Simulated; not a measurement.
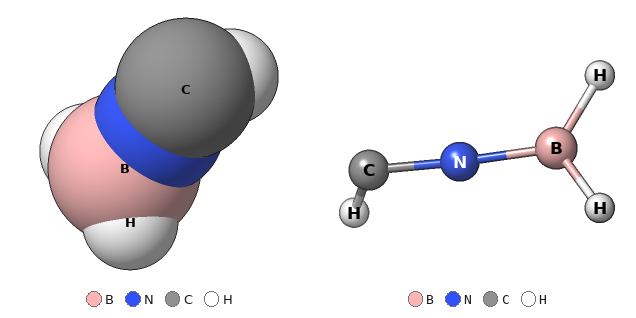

(Drawn from a calculation with the program.)

Two views of one molecule.

Charge −1, singlet.

Identify the structure.

Formula CH3BN(-). This geometry has Cs symmetry. Coordination: 1 B trigonal planar; 1 N linear; 1 C bent.

The run behind this (6 atoms in its input) needed 11 s of wall time on 2 threads of Arm Neoverse V2. The host was shared with other jobs. The program was a development build.
